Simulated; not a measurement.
**An In vacancy in chalcopyrite AgInS2, 63 atoms, charge −3**

How high is the barrier for this jump? The start is relaxed, a band joins it to the far end, and PBEsol and HSE06 are the levels used.

Program: an electronic-structure code, PAW, plane waves. These are calculated values, not measurements.

## Step 1: The starting cell

63 atoms (16 Ag, 15 In, 32 S); a = 11.606 Å, b = 11.606 Å, c = 11.327 Å, α = 90.00°, β = 90.00°, γ = 90.00°. All atoms were shaken off their sites by about 0.02 Å along each axis. Defect site 1: (0.500, 0.500, 0.500).

Plan of the steps: (2) PBEsol relaxation at the single k point (¼, ¼, ¼), on 1 × NVIDIA GB200 with 8 threads of Arm Neoverse-V2; (3) HSE06 single point at the single k point (¼, ¼, ¼), on 1 × NVIDIA GB200 with 8 threads of Arm Neoverse-V2; (4) PBEsol band at the single k point (¼, ¼, ¼), on 1 × NVIDIA GB200 with 8 threads of Arm Neoverse-V2; (5) HSE06 single point at the single k point (¼, ¼, ¼), on 1 × NVIDIA GB200 with 8 threads of Arm Neoverse-V2.

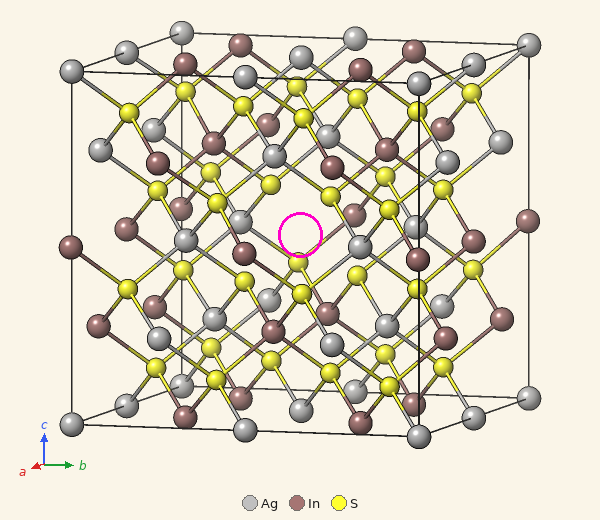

Start, viewed slightly off an axis; silver light grey, indium brown, sulfur yellow. Rings mark the defect. Atoms on faces are repeated.

## Step 2: PBEsol relaxation in the fixed cell

in.yaml reads:

```yaml
crystal:
  lattice:
    - [11.606432, -0.000162, -0.000130]
    - [-0.000162, 11.606432, -0.000130]
    - [-0.000123, -0.000123, 11.327390]
  atoms:
    - { symbol: Ag, position: [0.998672, 0.999700, 0.999169] }
    - { symbol: Ag, position: [0.000474, 0.499960, 0.000759] }
    - { symbol: Ag, position: [0.499142, 0.999515, 0.997837] }
    - { symbol: Ag, position: [0.499289, 0.502284, 0.001679] }
    - { symbol: Ag, position: [0.000776, 0.251476, 0.251029] }
    - { symbol: Ag, position: [0.999723, 0.749608, 0.250997] }
    - { symbol: Ag, position: [0.499755, 0.252906, 0.252473] }
    - { symbol: Ag, position: [0.499481, 0.749548, 0.250103] }
    - { symbol: Ag, position: [0.252618, 0.999075, 0.751664] }
    - { symbol: Ag, position: [0.254115, 0.502047, 0.751224] }
    - { symbol: Ag, position: [0.749529, 0.003310, 0.749181] }
    - { symbol: Ag, position: [0.748829, 0.504402, 0.749526] }
    - { symbol: Ag, position: [0.251385, 0.248608, 0.500188] }
    - { symbol: Ag, position: [0.249365, 0.753384, 0.502548] }
    - { symbol: Ag, position: [0.751311, 0.250289, 0.502373] }
    - { symbol: Ag, position: [0.750336, 0.751633, 0.500905] }
    - { symbol: In, position: [0.998767, 0.996673, 0.500899] }
    - { symbol: In, position: [0.999566, 0.496772, 0.500187] }
    - { symbol: In, position: [0.500728, 0.999406, 0.498064] }
    - { symbol: In, position: [0.247803, 0.000861, 0.250280] }
    - { symbol: In, position: [0.250882, 0.499485, 0.248720] }
    - { symbol: In, position: [0.751089, 0.998310, 0.250906] }
    - { symbol: In, position: [0.749571, 0.501374, 0.252464] }
    - { symbol: In, position: [0.248068, 0.247917, 0.000023] }
    - { symbol: In, position: [0.250439, 0.748004, 0.000303] }
    - { symbol: In, position: [0.750528, 0.247859, 0.000929] }
    - { symbol: In, position: [0.750515, 0.752742, 0.002595] }
    - { symbol: In, position: [0.002922, 0.249000, 0.747611] }
    - { symbol: In, position: [0.999300, 0.750466, 0.752728] }
    - { symbol: In, position: [0.500016, 0.250656, 0.749803] }
    - { symbol: In, position: [0.496519, 0.748399, 0.748921] }
    - { symbol: S, position: [0.123868, 0.123866, 0.125826] }
    - { symbol: S, position: [0.125447, 0.626306, 0.124724] }
    - { symbol: S, position: [0.626609, 0.124253, 0.123772] }
    - { symbol: S, position: [0.629767, 0.627339, 0.127150] }
    - { symbol: S, position: [0.125521, 0.123331, 0.622604] }
    - { symbol: S, position: [0.123890, 0.625798, 0.627922] }
    - { symbol: S, position: [0.624507, 0.128446, 0.625137] }
    - { symbol: S, position: [0.625001, 0.626609, 0.626105] }
    - { symbol: S, position: [0.374281, 0.376731, 0.124916] }
    - { symbol: S, position: [0.376335, 0.872401, 0.124323] }
    - { symbol: S, position: [0.873752, 0.376331, 0.125209] }
    - { symbol: S, position: [0.872576, 0.874863, 0.123123] }
    - { symbol: S, position: [0.375765, 0.123273, 0.372904] }
    - { symbol: S, position: [0.377696, 0.625350, 0.375075] }
    - { symbol: S, position: [0.875009, 0.121710, 0.373985] }
    - { symbol: S, position: [0.870926, 0.622043, 0.376684] }
    - { symbol: S, position: [0.128673, 0.376266, 0.377008] }
    - { symbol: S, position: [0.125883, 0.879167, 0.372714] }
    - { symbol: S, position: [0.625708, 0.379138, 0.376991] }
    - { symbol: S, position: [0.624743, 0.876448, 0.373062] }
    - { symbol: S, position: [0.123891, 0.370954, 0.874180] }
    - { symbol: S, position: [0.123805, 0.874456, 0.872598] }
    - { symbol: S, position: [0.621974, 0.374191, 0.872789] }
    - { symbol: S, position: [0.624345, 0.875927, 0.875594] }
    - { symbol: S, position: [0.378041, 0.376164, 0.623537] }
    - { symbol: S, position: [0.379193, 0.873402, 0.626874] }
    - { symbol: S, position: [0.875104, 0.379944, 0.626155] }
    - { symbol: S, position: [0.876733, 0.875790, 0.624713] }
    - { symbol: S, position: [0.372206, 0.128551, 0.878399] }
    - { symbol: S, position: [0.375757, 0.625238, 0.876410] }
    - { symbol: S, position: [0.876182, 0.126148, 0.872782] }
    - { symbol: S, position: [0.876442, 0.628416, 0.875120] }
  symmetry: { detect: false }
kpoints:
  mp_grid: { grid: [1, 1, 1], shift: [0.25, 0.25, 0.25] }
hamiltonian:
  xc: pbesol
total_charge: -3
scf:
  occupations: { method: fermi_dirac, width: 0.01 }
relax:
  f_tol: 0.03
  max_steps: 80
  escape_saddle: false
  adjacent_minimum: "off"
output:
  forces: true
  eigenvalues: true
  populations: true
  charged_corrections: { epsilon: 9 }
```

Command:

```console
$ dft run in.yaml --threads 8 --pin off --max-ram 118750MiB --runs-dir r --events-out ev --progress --plain --backend cuda --devices 0, --max-vram 170GiB
```

From the report of the run (the log itself wasn't saved):

| item | value |
| --- | --- |
| plane waves | 29797 |
| k points | 1 |
| bands | 417 |
| electrons | 694 |
| SCF iterations of the last step | 7 |
| free energy (eV) | -231556.0022 |
| E at zero smearing (eV) | -231556.0022 |
| Fermi energy (eV) | 7.646 |
| largest force (eV/Å) | 0.017 on atom 16 |
| monopole term (eV) | 1.774 |

It took 5.2 s on 1 × NVIDIA GB200 with 8 threads of Arm Neoverse-V2, shared host; peak host memory 2.1 GiB.

Recorded steps of the relaxation:

| accepted step | energy change (eV) | largest force component (eV/Å) | SCF cycles |
| --- | --- | --- | --- |
| 1 | 0.000 | 1.383 | 8 |
| 2 | -0.903 | 0.303 | 6 |
| 3 | -1.034 | 0.117 | 7 |
| 4 | -1.076 | 0.070 | 8 |
| 5 | -1.084 | 0.035 | 7 |
| 6 | -1.086 | 0.016 | 7 |

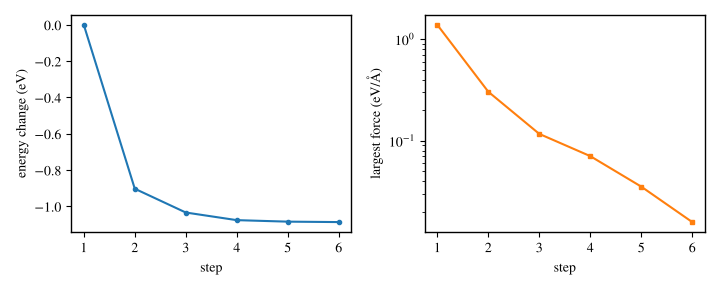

Energy and largest force component along the relaxation.

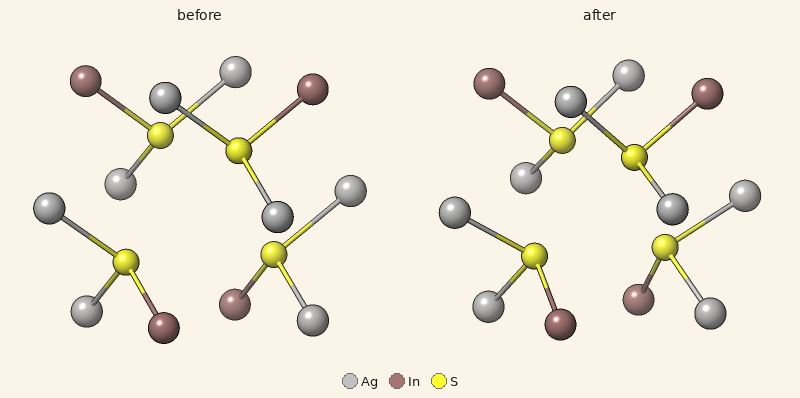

The atoms within about 4 Å of the defect, before and after.

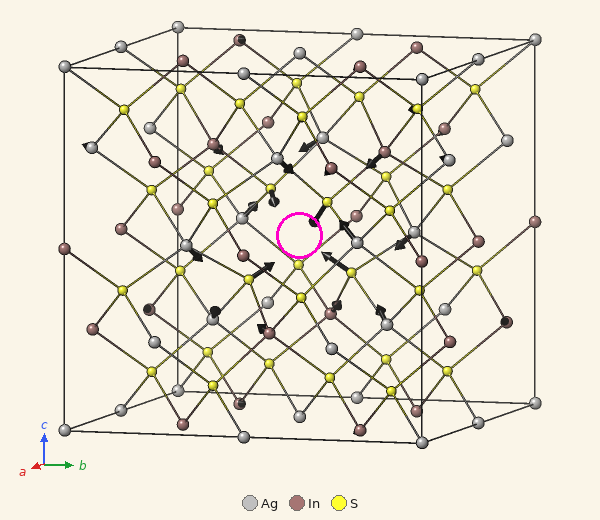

The relaxed cell; black arrows show the larger shifts of the atoms, drawn 4 times longer.

Distances from the vacant site:

| atom | before (Å) | after (Å) | own shift (Å) |
| --- | --- | --- | --- |
| S39 | 2.511 | 2.116 | 0.400 |
| S50 | 2.457 | 2.218 | 0.247 |
| S56 | 2.455 | 2.219 | 0.244 |
| S45 | 2.477 | 2.224 | 0.265 |

Spacing of the frontier levels at the single k point (¼, ¼, ¼): 1.14 eV (7.074 to 8.216 eV).

## Step 3: Single point with HSE06

in.yaml reads:

```yaml
crystal:
  lattice:
    - [11.606432, -0.000162, -0.000130]
    - [-0.000162, 11.606432, -0.000130]
    - [-0.000123, -0.000123, 11.327390]
  atoms:
    - { symbol: Ag, position: [0.000685, 0.001578, 0.001644] }
    - { symbol: Ag, position: [0.000114, 0.502317, 0.999755] }
    - { symbol: Ag, position: [0.501708, 0.000685, 0.001952] }
    - { symbol: Ag, position: [0.500448, 0.500705, 0.001436] }
    - { symbol: Ag, position: [0.999756, 0.252352, 0.252159] }
    - { symbol: Ag, position: [0.003373, 0.749497, 0.251608] }
    - { symbol: Ag, position: [0.512111, 0.260767, 0.262629] }
    - { symbol: Ag, position: [0.490951, 0.741575, 0.262300] }
    - { symbol: Ag, position: [0.252408, 0.002956, 0.751387] }
    - { symbol: Ag, position: [0.262143, 0.489554, 0.742462] }
    - { symbol: Ag, position: [0.749517, 0.997761, 0.751273] }
    - { symbol: Ag, position: [0.738260, 0.513327, 0.738397] }
    - { symbol: Ag, position: [0.257041, 0.262307, 0.512643] }
    - { symbol: Ag, position: [0.260436, 0.744883, 0.491485] }
    - { symbol: Ag, position: [0.741238, 0.259460, 0.490648] }
    - { symbol: Ag, position: [0.741392, 0.737954, 0.514513] }
    - { symbol: In, position: [0.999622, 0.000291, 0.500368] }
    - { symbol: In, position: [0.999987, 0.500758, 0.499173] }
    - { symbol: In, position: [0.500385, 0.000704, 0.500736] }
    - { symbol: In, position: [0.253758, 0.001494, 0.252104] }
    - { symbol: In, position: [0.258059, 0.509987, 0.258791] }
    - { symbol: In, position: [0.748031, 0.999439, 0.251647] }
    - { symbol: In, position: [0.744370, 0.492628, 0.257484] }
    - { symbol: In, position: [0.252279, 0.253589, 0.001554] }
    - { symbol: In, position: [0.252440, 0.749676, 0.998479] }
    - { symbol: In, position: [0.748284, 0.252201, 0.998714] }
    - { symbol: In, position: [0.748112, 0.748343, 0.999907] }
    - { symbol: In, position: [0.999724, 0.253210, 0.748164] }
    - { symbol: In, position: [0.000462, 0.747292, 0.747845] }
    - { symbol: In, position: [0.492816, 0.256536, 0.742057] }
    - { symbol: In, position: [0.507890, 0.740545, 0.738761] }
    - { symbol: S, position: [0.128579, 0.125279, 0.125776] }
    - { symbol: S, position: [0.128822, 0.624631, 0.123101] }
    - { symbol: S, position: [0.626881, 0.126660, 0.126344] }
    - { symbol: S, position: [0.627997, 0.625286, 0.127180] }
    - { symbol: S, position: [0.122665, 0.126655, 0.623700] }
    - { symbol: S, position: [0.125153, 0.623403, 0.625291] }
    - { symbol: S, position: [0.623383, 0.124905, 0.625627] }
    - { symbol: S, position: [0.601502, 0.609721, 0.606943] }
    - { symbol: S, position: [0.372985, 0.375009, 0.129198] }
    - { symbol: S, position: [0.373932, 0.873861, 0.126270] }
    - { symbol: S, position: [0.872358, 0.375597, 0.123443] }
    - { symbol: S, position: [0.871679, 0.874616, 0.125113] }
    - { symbol: S, position: [0.375651, 0.126400, 0.376470] }
    - { symbol: S, position: [0.385235, 0.608659, 0.389044] }
    - { symbol: S, position: [0.873045, 0.122983, 0.376391] }
    - { symbol: S, position: [0.874724, 0.623306, 0.374186] }
    - { symbol: S, position: [0.125677, 0.378309, 0.374467] }
    - { symbol: S, position: [0.126649, 0.878166, 0.376151] }
    - { symbol: S, position: [0.616208, 0.394846, 0.387942] }
    - { symbol: S, position: [0.624331, 0.875048, 0.375403] }
    - { symbol: S, position: [0.125640, 0.373845, 0.874145] }
    - { symbol: S, position: [0.123747, 0.872123, 0.873844] }
    - { symbol: S, position: [0.624945, 0.372381, 0.872029] }
    - { symbol: S, position: [0.622066, 0.869623, 0.874353] }
    - { symbol: S, position: [0.394027, 0.385587, 0.613325] }
    - { symbol: S, position: [0.377207, 0.875599, 0.625656] }
    - { symbol: S, position: [0.874629, 0.376000, 0.624288] }
    - { symbol: S, position: [0.876108, 0.871671, 0.622223] }
    - { symbol: S, position: [0.376078, 0.128694, 0.876887] }
    - { symbol: S, position: [0.374471, 0.627576, 0.872203] }
    - { symbol: S, position: [0.874928, 0.127961, 0.873677] }
    - { symbol: S, position: [0.872039, 0.625753, 0.871728] }
  symmetry: { detect: false }
kpoints:
  mp_grid: { grid: [1, 1, 1], shift: [0.25, 0.25, 0.25] }
hamiltonian:
  xc: hse06
total_charge: -3
scf:
  occupations: { method: fermi_dirac, width: 0.01 }
output:
  forces: true
  eigenvalues: true
  populations: true
  charged_corrections: { epsilon: 9 }
  eigenstates: { kpoints: [[0.25, 0.25, 0.25]], e_range: [-6.0, 6.0], localisation: true }
```

Command:

```console
$ dft run in.yaml --threads 8 --pin off --max-ram 118750MiB --runs-dir r --events-out ev --progress --plain --backend cuda --devices 0, --max-vram 170GiB
```

From the report of the run (the log itself wasn't saved):

```
                   item             value
            plane waves             29797
               k points                 1
                  bands               417
              electrons               694
         SCF iterations                24
   outer exchange loops                 3
       free energy (eV)      -234417.1420
E at zero smearing (eV)      -234417.1420
      Fermi energy (eV)             7.629
   largest force (eV/Å)  0.474 on atom 58
     monopole term (eV)             1.774
```

Wall time 29 s (1 × NVIDIA GB200 with 8 threads of Arm Neoverse-V2, shared host); peak host memory 4.8 GiB.

Spacing of the frontier levels at the single k point (¼, ¼, ¼): 2.09 eV (6.583 to 8.671 eV).

The states next to the gap (eigenstates.tsv), from the top filled level:

```csv
level (eV),spin,filling,atoms sharing it,main element,its share,largest atom
-0.47,both,2.00,28.2,S,0.63,–
-0.37,both,2.00,17.8,S,0.62,S50 (0.14)
-0.30,both,2.00,11.7,S,0.64,S39 (0.24)
-0.27,both,2.00,19.0,S,0.63,S45 (0.14)
-0.18,both,2.00,16.1,S,0.63,S39 (0.16)
-0.01,both,2.00,14.5,S,0.68,S50 (0.15)
0.00,both,2.00,16.9,S,0.68,S45 (0.14)
2.09,both,0.00,58.7,S,0.53,–
```

The largest force by HSE06 is 0.47 eV/Å, on S58: the geometry is not this level's minimum.

(Part 1 of 2 ends here.)
